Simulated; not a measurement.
C2H2AlF2: single-point calculation

- system: C2H2AlF2, multiplicity 2
- method: MP2/def2-SVP, UHF

The geometry was optimised with r2SCAN/def2-SVP.

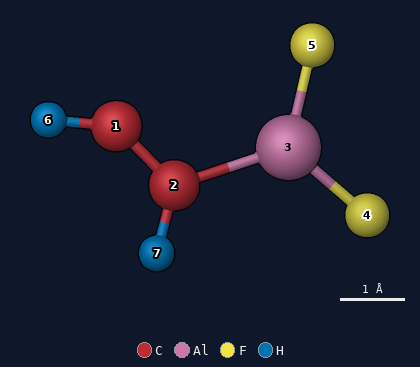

The structure (ball-and-stick view, seen at a tilt; atoms are numbered from 1 in the order of the input). Sticks mark near contacts.

Input file
```yaml
crystal:
  periodic: [false, false, false]
  atoms:
    - {symbol: C, position_ang: [0.387789, -0.075569, 1.291801]}
    - {symbol: C, position_ang: [-0.280364, -0.649949, 0.312941]}
    - {symbol: Al, position_ang: [-0.273906, 0.251295, -1.386651]}
    - {symbol: F, position_ang: [-1.074188, -0.362572, -2.701437]}
    - {symbol: F, position_ang: [0.536008, 1.679483, -1.597052]}
    - {symbol: H, position_ang: [0.630933, -0.231733, 2.346954]}
    - {symbol: H, position_ang: [-0.815472, -1.606755, 0.479545]}
basis:
  gaussian: {orbitals: def2-SVP}
magnetization: {spin_polarized: true, initial_magnetization: 1}
correlation: {method: mp2, frozen_orbitals: {Al: 5, C: 1, F: 1, H: 0}}
```

Machine: 1 thread of Arm Neoverse V1, 24 GiB of memory available, shared host.

Launched with:
```bash
dft run job.yaml --threads 1 --pin off --max-ram 3480MiB --events-out events.jsonl --progress --plain --runs-dir runs
```

What the program printed
```
Functional definition: HF
  name "HF"
  exchange = exact_x
  correlation = 0
810 factors; integrals over basis functions are off by at most 8.6e-4 eV
mean field evaluation 1: about -14077.2773 eV, gradient 2.9e1 eV
mean field evaluation 2: about -14077.3352 eV, gradient 2.9e1 eV
mean field evaluation 4: about -14081.1121 eV, gradient 2.8e0 eV
mean field evaluation 8: about -14081.2705 eV, gradient 6.2e-1 eV
mean field evaluation 16: about -14081.3469 eV, gradient 2.4e-4 eV
mean field -14081.34685637 eV, -517.4799522917 hartree, gradient 4.6e-6 eV, S^2 0.942556; 0 other end points of the search recorded, 0 dependent functions left out
9 core orbitals not correlated: weight in the atoms' cores, before any rotation towards them, 1.000 or more for the frozen orbitals, at most 0.000 for the correlated occupied ones
reference -14081.34685637 eV, -517.4799522917 hartree; 14, 13 occupied and 61, 62 virtual orbitals, 810 factors
second order -17.68997098 eV of doubles, -0.00000000 eV of singles
Total energy: -14099.03682735 eV, -518.1300467346 hartree
```

Results in brief

- outcome: converged
- total energy: −518.130047 hartree
- SCF energy: −517.479952 hartree
- MP2 energy: −518.130047 hartree
- correlation energy: −0.650094 hartree
- basis functions: 84
- ⟨S²⟩: 0.943
- SCF solution under orbital rotations: stable
- wall time: 1.7 s
- peak memory: 0.16 GiB

⟨S²⟩ is 0.94 against 0.75 for a pure state: the solution is spin-contaminated.
